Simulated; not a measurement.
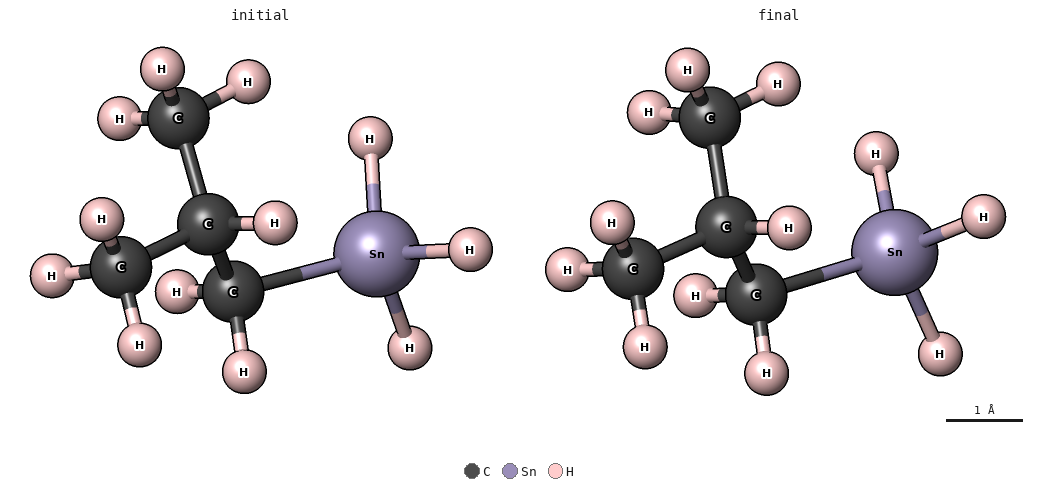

The structure of C$_{4}$H$_{12}$Sn (coarse preliminary run) before (left) and after (right) a relaxation, at one scale.

A ball-and-stick model, seen from a free direction.

The start comes from a force field.

Computed with an electronic-structure code, RKS PBE-D4/def2-SVP.

Input file:
```yaml
crystal:
  periodic: [false, false, false]
  atoms:
    - {symbol: C, position_ang: [0.518900, -0.440100, -1.471700]}
    - {symbol: C, position_ang: [-0.432800, -0.497000, -0.244400]}
    - {symbol: C, position_ang: [-0.789700, -1.961500, 0.036300]}
    - {symbol: C, position_ang: [0.305000, 0.169800, 0.979100]}
    - {symbol: Sn, position_ang: [0.311000, 2.297400, 0.789600]}
    - {symbol: H, position_ang: [1.448000, -0.874600, -1.301500]}
    - {symbol: H, position_ang: [0.006700, -0.882300, -2.348000]}
    - {symbol: H, position_ang: [0.688900, 0.682800, -1.760000]}
    - {symbol: H, position_ang: [-1.380700, 0.050600, -0.414300]}
    - {symbol: H, position_ang: [0.171300, -2.531200, 0.304900]}
    - {symbol: H, position_ang: [-1.459300, -2.036100, 0.937100]}
    - {symbol: H, position_ang: [-1.236300, -2.420400, -0.810000]}
    - {symbol: H, position_ang: [-0.411200, -0.036300, 1.879800]}
    - {symbol: H, position_ang: [1.233800, -0.222000, 1.149800]}
    - {symbol: H, position_ang: [0.838500, 2.973200, 2.332600]}
    - {symbol: H, position_ang: [-1.280200, 2.941800, 0.433600]}
    - {symbol: H, position_ang: [1.448900, 2.785600, -0.452800]}
basis:
  gaussian: {orbitals: def2-SVP}
hamiltonian: {xc: pbe, dispersion: d4}
relax: {f_tol: 0.03, max_steps: 200}
```

Command:
```bash
dft run in.yaml --threads 4 --pin off --events-out ev --progress --plain --max-ram 11315MiB
```

> What changed between the two?

The largest move after the best rigid fit is that of H16, 0.48 Å. Largest moves by element: H 0.48 Å, C 0.20 Å, Sn 0.12 Å. Among the contacts that change: C4–H14 1.022 → 1.112 Å, C1–H6 1.040 → 1.112 Å, C1–H8 1.172 → 1.110 Å, C4–Sn5 2.136 → 2.185 Å. Bond angles that change, for instance: C2–C4–H13 103.7° → 110.7°, Sn5–C4–H14 113.2° → 106.9°, C1–C2–H9 112.6° → 107.7°. Over 11 geometry steps the energy falls by 0.589 eV. Largest force component: 5.6 eV/Å at the start, 0.018 eV/Å at the end. The forces were under the threshold at step 4 (counted from 0), but the run went on from there. The run took 17 s on 4 threads of Intel Xeon Platinum 8488C (shared host).
